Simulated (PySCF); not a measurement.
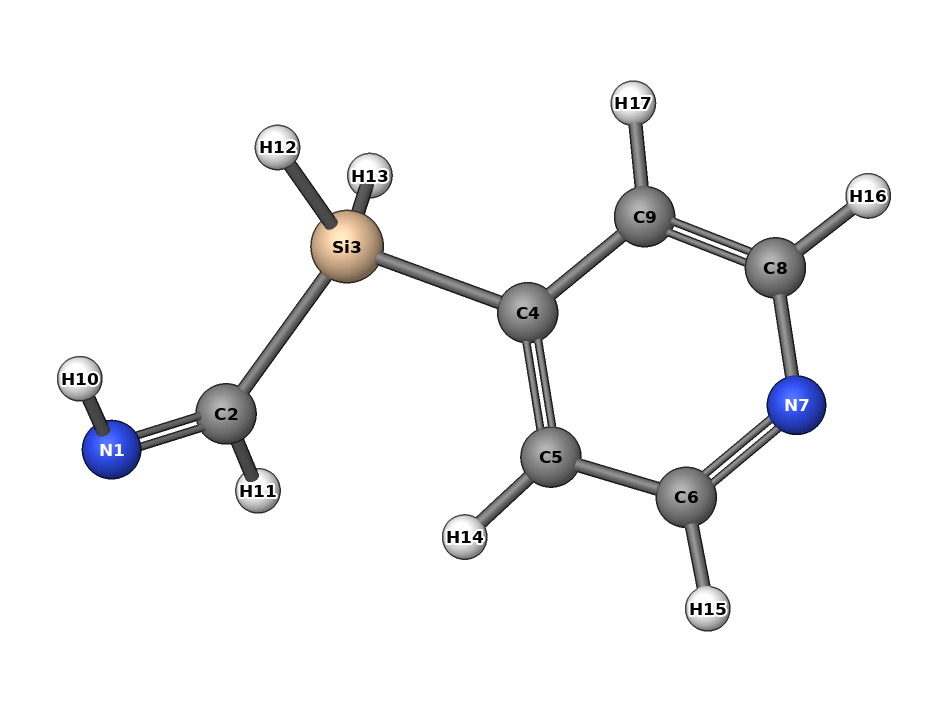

The questions are on isotropic NMR shieldings of the N atoms. The geometry was computed by an optimisation with GFN2-xTB. No frequency run is at hand to confirm it as a minimum. Level of theory: GIAO PBE0/pcSseg-1 NMR shielding, non-relativistic, gas phase (PySCF 2.14.0).

List the isotropic NMR shieldings of the N atoms.

```tsv
atom	σ (ppm)
N1	−202.9
N7	−97.3
```

The geometry is semi-empirical. Around Si such bond lengths and angles can be off by a tenth of an ångström or more and by several degrees, and values that hang on the shape move with them.

Cost: the PBE0/pcSseg-1 NMR shielding run behind this (17 atoms in its input) took 35 s on one thread of Arm Neoverse V1, with a peak memory of 0.88 GiB. The host was shared, so the time is rough.
